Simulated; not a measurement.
## Geometry relaxation of Ga$_{5}$As$_{3}$N$_{2}$ (part 1 of 3)

The run: geometry relaxation of Ga$_{5}$As$_{3}$N$_{2}$ (C2/m, 10 atoms in the cell). Method and program: DFT PBE, scalar-relativistic, plane waves, PAW, no spin polarisation.

The structure was made by a generator, so it may or may not be a known phase. Figures and captions count atoms from 1; the log counts them from 0 in places.

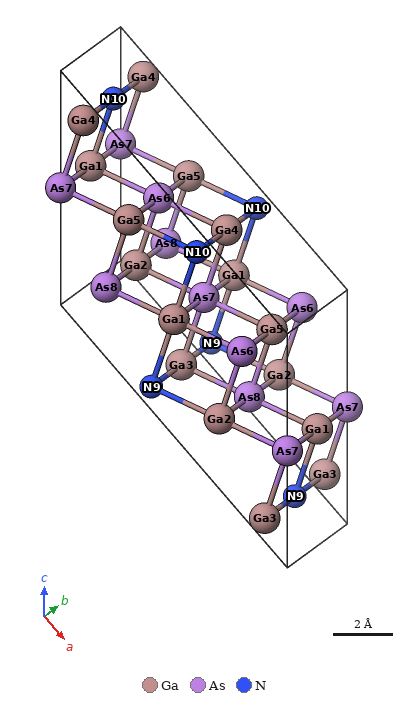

*The starting structure (ball-and-stick view of the cell 2 times as large as that of the calculation, set on its symmetry axes, seen slightly off an axis; atoms are numbered from 1 in the order of the input). An atom can appear more than once, as a periodic image.*

Near neighbours in the periodic cell (some may lie outside the picture): Ga has 4 As at 2.64 Å and 2 N at 2.64 Å; Ga has 3 As at 2.64 Å and 3 N at 2.64 Å; As has 6 Ga at 2.64 Å; N has 6 Ga at 2.64 Å.

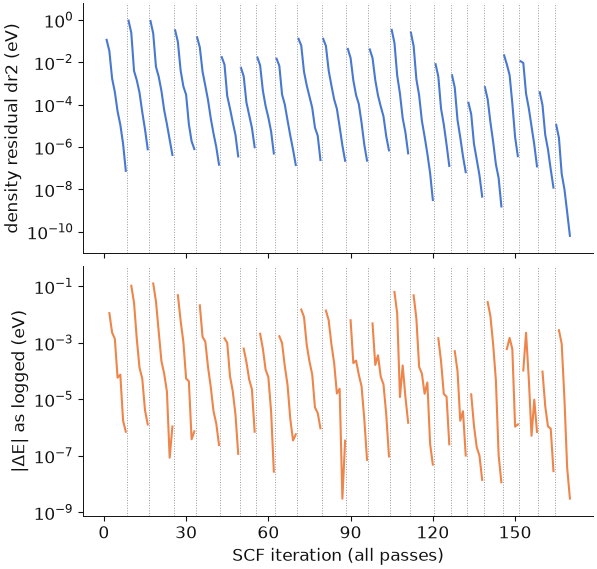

*Convergence of the self-consistent field: density residual dr2 and size of the energy change against the SCF iteration. The dotted lines part the SCF passes of the relaxation: geometry steps, rejected trials and re-solves on a re-selected basis.*

The 23 passes take 6 to 9 iterations each, 170 in all.

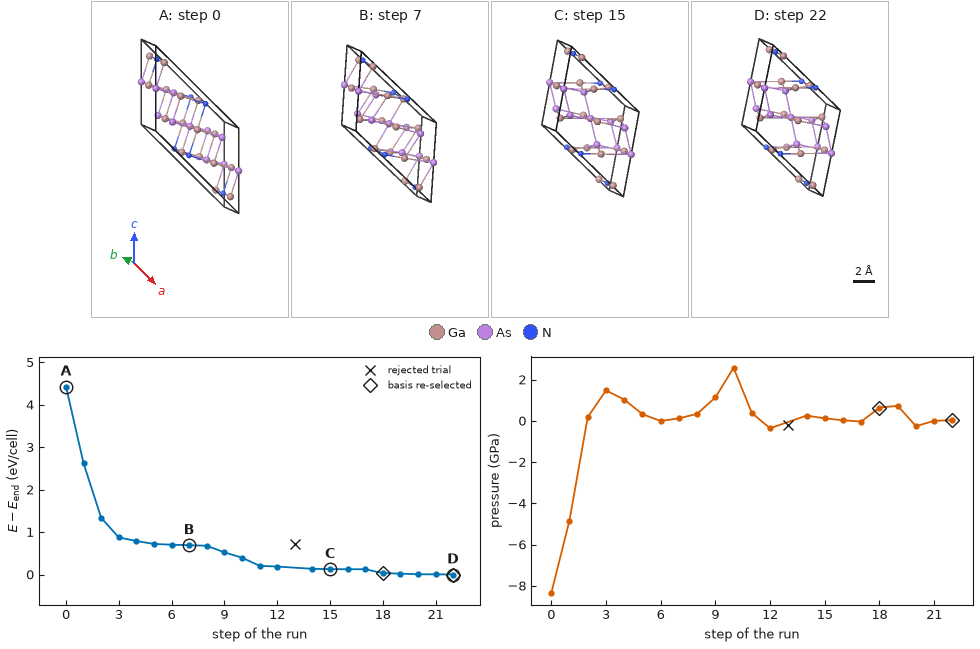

*Frames of the relaxation (ball-and-stick view of the cell 2 times as large as that of the calculation, set on its symmetry axes, seen slightly off an axis) above the curves, on which the letters mark them (the first geometry is step 0 here and step 1 in the log).*

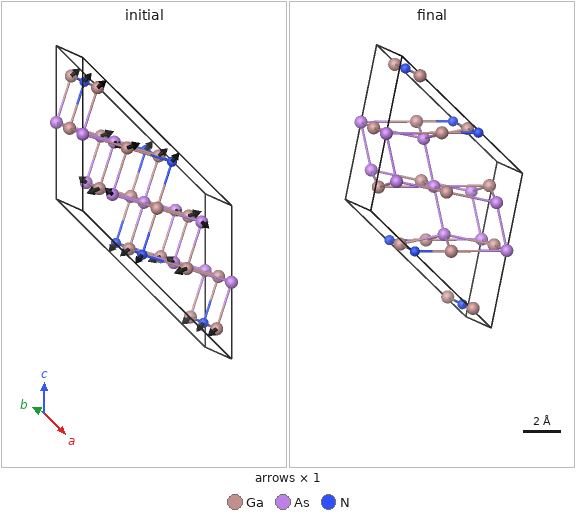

*Before (left) and after (right) the relaxation, at one scale (ball-and-stick view of the cell 2 times as large as that of the calculation, set on its symmetry axes, seen slightly off an axis). The black arrows give the displacements (without the part carried along by the change of the cell), at true length.*

The energy falls by 4.423 eV per cell of the calculation in 20 geometry steps. Largest force component: 1.6 eV/Å at the start, 0.014 eV/Å at the end. Pressure: −8.36 GPa at the start and 0.03 GPa at the end. The line search rejected the trial step at point 13 (counted from 0) and went back. The basis was re-selected once at an unchanged geometry, which shifts the energy a little without any move. The largest moves relative to the cell, 0.78 Å, are those of Ga2 and Ga5. By element the largest moves are Ga 0.78 Å, N 0.63 Å, As 0.56 Å. The volume changes by −5.6 %, with a 11.826 → 9.467 Å (−19.9 %), b 5.289 → 5.108 Å (−3.4 %), c 8.362 → 8.562 Å (+2.4 %), β 135.0° → 122.5°. Among the contacts that change: As6–As7 3.740 → 2.697 Å, Ga1–N10 2.644 → 3.643 Å, Ga2–As6 2.644 → 3.616 Å, Ga3–N10 2.644 → 1.888 Å. New bonds form: As6–As7 (3.74 → 2.70 Å), As7–As8 (3.74 → 2.70 Å), Ga2–N10 (2.64 → 1.98 Å), Ga2–N9 (2.64 → 2.05 Å). Bonds break: Ga2–As6 (2.64 → 3.62 Å), Ga3–As7 (2.64 → 3.62 Å), Ga4–As7 (2.64 → 3.62 Å), Ga5–As8 (2.64 → 3.62 Å). Among the angles that change: As6–Ga4–N9 180.0° → 130.6°, Ga3–N10–Ga5 180.0° → 142.7°, Ga2–N10–Ga3 90.0° → 122.2°. The space group stays C2/m (No. 12). The energy change given includes the shifts at the re-selections in mid-walk, which come without any move. A last SCF at the same geometry on a re-selected plane-wave basis shifts the energy by −4.5 meV per cell of the calculation. (Atoms are counted from 1 in the order of the input.)

The input and output of the run follow.

## Input
```yaml
crystal:
  lattice:
    - [5.91314057, -2.64443686, 0.0]
    - [5.91314057, 2.64443686, 0.0]
    - [-5.91314057, 0.0, 5.91314057]
  atoms:
    - { symbol: Ga, position: [0.5, 0.5, 0.5] }
    - { symbol: Ga, position: [0.7, 0.7, 0.1] }
    - { symbol: Ga, position: [0.9, 0.9, 0.7] }
    - { symbol: Ga, position: [0.1, 0.1, 0.3] }
    - { symbol: Ga, position: [0.3, 0.3, 0.9] }
    - { symbol: As, position: [0.8, 0.8, 0.9] }
    - { symbol: As, position: [0.0, 0.0, 0.5] }
    - { symbol: As, position: [0.2, 0.2, 0.1] }
    - { symbol: "N", position: [0.4, 0.4, 0.7] }
    - { symbol: "N", position: [0.6, 0.6, 0.3] }
basis:
  ecutwfc: 420
kpoints:
  mp_grid: { grid: [4, 4, 4] }
hamiltonian:
  xc: pbe
scf:
  occupations: { method: gaussian, width: 0.1 }
  lower_state_search: "off"
output:
  forces: true
  stress: true
  eigenvalues: true
relax:
  adjacent_minimum: "off"
  f_tol: 0.04
  max_steps: 70
  cell: { stress_tol: 0.4 }
```

Command:
```bash
dft run input.yaml --threads 4 --pin off --max-ram 8192MiB --backend cpu --events-out ev --progress --plain --runs-dir out
```

## What the program printed
```
Engine: dft, x86_64-unknown-linux-gnu
Pseudopotentials: kind: paw
Pseudopotential: Ga, paw, valence charge 13, recommended cutoff 420 eV (normal), Ga.paw
Pseudopotential: As, paw, valence charge 15, recommended cutoff 420 eV (normal), As.paw
Pseudopotential: N, paw, valence charge 5, recommended cutoff 420 eV (normal), N.paw
Functional definition: PBE
  parameter kappa = 0.804
  parameter beta = 0.06672455060314922
  exchange = pbe_x(kappa = kappa, mu = beta*pi^2/3)
  correlation = pbe_c(beta = beta)
Crystal: 10 atoms, lattice volume = 184.927 Å³
Basis set: ecut = 420 eV, 3597 PW (Γ), exchange–correlation on 90×90×120 points (8 copies of the dense FFT grid, shifted against one another)
Bands: 72, of which v1, the nominal top of the filled ones, is band 60 counted from 1 (59 counted from 0)
Symmetry: 4 space group operations
Space group: C2/m (ITA 12), of the structure as read, at distance tolerance 5.7e-5 Å
k-points: 24 of 64
Non-local potential: Ga, projectors of the file, l = 0: 2, l = 1: 2, l = 2: 3, l = 3: 1
Non-local potential: As, projectors of the file, l = 0: 2, l = 1: 2, l = 2: 3, l = 3: 1
Non-local potential: N, projectors of the file, l = 0: 2, l = 1: 2, l = 2: 1
PAW form: soft (Blöchl's): semilocal exchange-correlation on the pseudo side does not see the compensation charge
PAW one-centre angular grid: Ga, 590 points (default); XC on 64 Gauss nodes
PAW one-centre angular grid: As, 590 points (default); XC on 64 Gauss nodes
PAW one-centre angular grid: N, 110 points (default); XC on 64 Gauss nodes
Initial density: superposition of atomic densities (neutral atoms: chi_scale 0, normalization atom), corrected by the library's trained network
Initial wavefunctions: pseudopotential atomic-orbital guess
Functional: x = pbe(κ = 0.804, μ = 0.2195149727645171), c = pbe(β = 0.06672455060314922)
SCF iter   1: F=—  HF=-34246.024910 eV  |F-HF|=—  |Δ(HF+E_count)|=         —  Δρ=5.46e-3  dr2=1.15e-1  ethr=1.77e-3  ⟨swp⟩=6.5  Hψ=6285  notcnv=0  defer=10
preconditioner: auto → Kerker (q_TF=auto, 2.539 Å⁻¹)  [metal: Δε(μ)=0.010 eV  Ē_g=13.783 eV  σ=0.100 eV  W_gap=0.05  n_scr=46 (ndim 8)  ℏωp=25.9 eV  f_vac=0.000  D(μ)=10.83/eV (n_scr^D=102)]
SCF iter   2: F=—  HF=-34246.013632 eV  |F-HF|=—  |Δ(HF+E_count)|=   1.13e-2  Δρ=2.79e-3  dr2=3.40e-2  ethr=9.57e-5  ⟨swp⟩=1.0  Hψ=1992  notcnv=0  defer=14
SCF iter   3: F=—  HF=-34246.011321 eV  |F-HF|=—  |Δ(HF+E_count)|=   2.31e-3  Δρ=8.82e-4  dr2=1.73e-3  ethr=2.83e-5  ⟨swp⟩=2.0  Hψ=2596  notcnv=0  defer=14
SCF iter   4: F=—  HF=-34246.009933 eV  |F-HF|=—  |Δ(HF+E_count)|=   1.39e-3  Δρ=4.04e-4  dr2=3.96e-4  ethr=1.44e-6  ⟨swp⟩=2.0  Hψ=2858  notcnv=0  defer=14
SCF iter   5: F=—  HF=-34246.009874 eV  |F-HF|=—  |Δ(HF+E_count)|=   5.85e-5  Δρ=1.38e-4  dr2=4.79e-5  ethr=3.30e-7  ⟨swp⟩=2.0  Hψ=3043  notcnv=0  defer=14
SCF iter   6: F=—  HF=-34246.009799 eV  |F-HF|=—  |Δ(HF+E_count)|=   7.49e-5  Δρ=8.07e-5  dr2=1.12e-5  ethr=3.99e-8  ⟨swp⟩=2.0  Hψ=3038  notcnv=0  defer=14
SCF iter   7: F=—  HF=-34246.009797 eV  |F-HF|=—  |Δ(HF+E_count)|=   1.76e-6  Δρ=2.81e-5  dr2=1.43e-6  ethr=9.36e-9  ⟨swp⟩=2.0  Hψ=2647  notcnv=0  defer=14
SCF iter   8: F=-34246.009798 eV  HF=-34246.009798 eV  |F-HF|=4.21e-8  |Δ(HF+E_count)|=   7.11e-7  Δρ=6.23e-6  dr2=7.46e-8  ethr=8.33e-11  ⟨swp⟩=7.9  Hψ=8487  notcnv=0
SCF 1 converged in 8 iterations: F = -34246.009798 eV  dr2 = 7.46e-8
  greatest PAW one-centre occupation: 0.999 electrons in one spin orbital (limit 2), on the As atom at site 6 (counted from 0), in its partial waves of l = 2
relax step   1: F+E_penalty+E_count = -34246.00979811 eV  Δ(F+E_penalty+E_count) = +0.000e0 eV  max|allowed force component| = 1.613e0 eV/Å  Δτ_max = 0.0000 Å  P = -8.365 GPa  Ω = 184.927 Å³  (8 SCF iters, dr2 threshold 1.00e-7 eV, accepted)
Crystal: 10 atoms, lattice volume = 167.551 Å³
Basis set: ecut = 420 eV, 3277 PW (Γ), exchange–correlation on 90×90×120 points (8 copies of the dense FFT grid, shifted against one another)
Initial density: handed on by an earlier stage of this run
Initial wavefunctions: those handed on with the density
iter 1 solved again at ethr=7.75e-4 eV; its pass at ethr=3.10e-3 eV (dr2=9.30e-1 eV) is discarded
SCF iter   1: F=—  HF=-34247.954673 eV  |F-HF|=—  |Δ(HF+E_count)|=         —  Δρ=2.32e-2  dr2=9.30e-1  ethr=7.75e-4  ⟨swp⟩=1.8  Hψ=7495  notcnv=0
preconditioner: auto → Kerker (q_TF=auto, 2.581 Å⁻¹)  [metal: Δε(μ)=0.025 eV  Ē_g=14.290 eV  σ=0.100 eV  W_gap=0.14  n_scr=46 (ndim 8)  ℏωp=27.2 eV  f_vac=0.000  D(μ)=5.49/eV (n_scr^D=36)]
SCF iter   2: F=—  HF=-34247.850131 eV  |F-HF|=—  |Δ(HF+E_count)|=   1.05e-1  Δρ=1.13e-2  dr2=2.48e-1  ethr=7.75e-4  ⟨swp⟩=2.1  Hψ=2001  notcnv=0
SCF iter   3: F=—  HF=-34247.823518 eV  |F-HF|=—  |Δ(HF+E_count)|=   2.66e-2  Δρ=1.62e-3  dr2=3.95e-3  ethr=2.07e-4  ⟨swp⟩=2.8  Hψ=2720  notcnv=0
SCF iter   4: F=—  HF=-34247.822124 eV  |F-HF|=—  |Δ(HF+E_count)|=   1.39e-3  Δρ=9.24e-4  dr2=1.43e-3  ethr=3.29e-6  ⟨swp⟩=2.0  Hψ=2806  notcnv=0
SCF iter   5: F=—  HF=-34247.821993 eV  |F-HF|=—  |Δ(HF+E_count)|=   1.31e-4  Δρ=3.48e-4  dr2=3.68e-4  ethr=1.19e-6  ⟨swp⟩=2.0  Hψ=2272  notcnv=0
SCF iter   6: F=—  HF=-34247.821938 eV  |F-HF|=—  |Δ(HF+E_count)|=   5.47e-5  Δρ=9.83e-5  dr2=4.45e-5  ethr=3.07e-7  ⟨swp⟩=3.0  Hψ=3285  notcnv=0
SCF iter   7: F=—  HF=-34247.821934 eV  |F-HF|=—  |Δ(HF+E_count)|=   4.11e-6  Δρ=4.63e-5  dr2=6.87e-6  ethr=3.71e-8  ⟨swp⟩=2.0  Hψ=3151  notcnv=0
SCF iter   8: F=-34247.821932 eV  HF=-34247.821933 eV  |F-HF|=4.84e-7  |Δ(HF+E_count)|=   1.29e-6  Δρ=1.56e-5  dr2=7.81e-7  ethr=8.33e-10  ⟨swp⟩=4.5  Hψ=7627  notcnv=0
SCF 2 converged in 8 iterations: F = -34247.821932 eV  dr2 = 7.81e-7
relax step   2: F+E_penalty+E_count = -34247.82193239 eV  Δ(F+E_penalty+E_count) = -1.812e0 eV  max|allowed force component| = 1.608e0 eV/Å  Δτ_max = 0.1949 Å  P = -4.835 GPa  Ω = 167.551 Å³  energy of the carried Pulay correction = +1.567e-2 eV  (8 SCF iters, dr2 threshold 1.00e-6 eV, accepted)
[... from here on the SCF iterations and repeated set-up lines of each step are left out, up to the last step ...]
SCF 3 converged in 9 iterations: F = -34249.103564 eV  dr2 = 4.22e-7
relax step   3: F+E_penalty+E_count = -34249.10356448 eV  Δ(F+E_penalty+E_count) = -1.282e0 eV  max|allowed force component| = 9.012e-1 eV/Å  Δτ_max = 0.1948 Å  P = +0.173 GPa  Ω = 156.733 Å³  energy of the carried Pulay correction = +2.624e-2 eV  (9 SCF iters, dr2 threshold 1.00e-6 eV, accepted)
SCF 4 converged in 8 iterations: F = -34249.564166 eV  dr2 = 7.97e-7
relax step   4: F+E_penalty+E_count = -34249.56416617 eV  Δ(F+E_penalty+E_count) = -4.606e-1 eV  max|allowed force component| = 3.994e-1 eV/Å  Δτ_max = 0.1271 Å  P = +1.474 GPa  Ω = 157.116 Å³  energy of the carried Pulay correction = +2.585e-2 eV  (8 SCF iters, dr2 threshold 1.00e-6 eV, accepted)
SCF 5 converged in 9 iterations: F = -34249.649151 eV  dr2 = 1.46e-7
relax step   5: F+E_penalty+E_count = -34249.64915087 eV  Δ(F+E_penalty+E_count) = -8.498e-2 eV  max|allowed force component| = 6.698e-1 eV/Å  Δτ_max = 0.1240 Å  P = +1.032 GPa  Ω = 160.513 Å³  energy of the carried Pulay correction = +2.247e-2 eV  (9 SCF iters, dr2 threshold 1.00e-6 eV, accepted)
SCF 6 converged in 7 iterations: F = -34249.717494 eV  dr2 = 3.59e-7
relax step   6: F+E_penalty+E_count = -34249.71749436 eV  Δ(F+E_penalty+E_count) = -6.834e-2 eV  max|allowed force component| = 2.760e-1 eV/Å  Δτ_max = 0.0800 Å  P = +0.322 GPa  Ω = 161.539 Å³  energy of the carried Pulay correction = +2.146e-2 eV  (7 SCF iters, dr2 threshold 1.00e-6 eV, accepted)
SCF 7 converged in 6 iterations: F = -34249.735028 eV  dr2 = 9.72e-7
relax step   7: F+E_penalty+E_count = -34249.73502843 eV  Δ(F+E_penalty+E_count) = -1.753e-2 eV  max|allowed force component| = 6.398e-2 eV/Å  Δτ_max = 0.0288 Å  P = -0.008 GPa  Ω = 161.903 Å³  energy of the carried Pulay correction = +2.110e-2 eV  (6 SCF iters, dr2 threshold 1.00e-6 eV, accepted)
SCF 8 converged in 7 iterations: F = -34249.746733 eV  dr2 = 4.93e-7
relax step   8: F+E_penalty+E_count = -34249.74673284 eV  Δ(F+E_penalty+E_count) = -1.170e-2 eV  max|allowed force component| = 1.205e-1 eV/Å  Δτ_max = 0.0565 Å  P = +0.119 GPa  Ω = 162.305 Å³  energy of the carried Pulay correction = +2.071e-2 eV  (7 SCF iters, dr2 threshold 9.10e-7 eV, accepted)
SCF 9 converged in 8 iterations: F = -34249.759262 eV  dr2 = 1.41e-7
relax step   9: F+E_penalty+E_count = -34249.75926194 eV  Δ(F+E_penalty+E_count) = -1.253e-2 eV  max|allowed force component| = 9.401e-2 eV/Å  Δτ_max = 0.0589 Å  P = +0.339 GPa  Ω = 162.168 Å³  energy of the carried Pulay correction = +2.085e-2 eV  (8 SCF iters, dr2 threshold 9.08e-7 eV, accepted)
SCF 10 converged in 9 iterations: F = -34249.915683 eV  dr2 = 2.42e-7
relax step  10: F+E_penalty+E_count = -34249.91568347 eV  Δ(F+E_penalty+E_count) = -1.564e-1 eV  max|allowed force component| = 1.490e-1 eV/Å  Δτ_max = 0.1960 Å  P = +1.133 GPa  Ω = 162.340 Å³  energy of the carried Pulay correction = +2.068e-2 eV  (9 SCF iters, dr2 threshold 1.00e-6 eV, accepted)
SCF 11 converged in 9 iterations: F = -34250.040769 eV  dr2 = 2.24e-7
relax step  11: F+E_penalty+E_count = -34250.04076938 eV  Δ(F+E_penalty+E_count) = -1.251e-1 eV  max|allowed force component| = 3.724e-1 eV/Å  Δτ_max = 0.1969 Å  P = +2.573 GPa  Ω = 163.320 Å³  energy of the carried Pulay correction = +1.973e-2 eV  (9 SCF iters, dr2 threshold 1.00e-6 eV, accepted)
SCF 12 converged in 8 iterations: F = -34250.232004 eV  dr2 = 2.26e-7
```

Time and hardware: the PBE cell relaxation behind this (10 atoms in its input) took 9.2 min (wall time) on 4 threads of AMD EPYC (Zen 3), with a peak memory of 0.91 GiB. The host was shared with other jobs. The program was a development build.
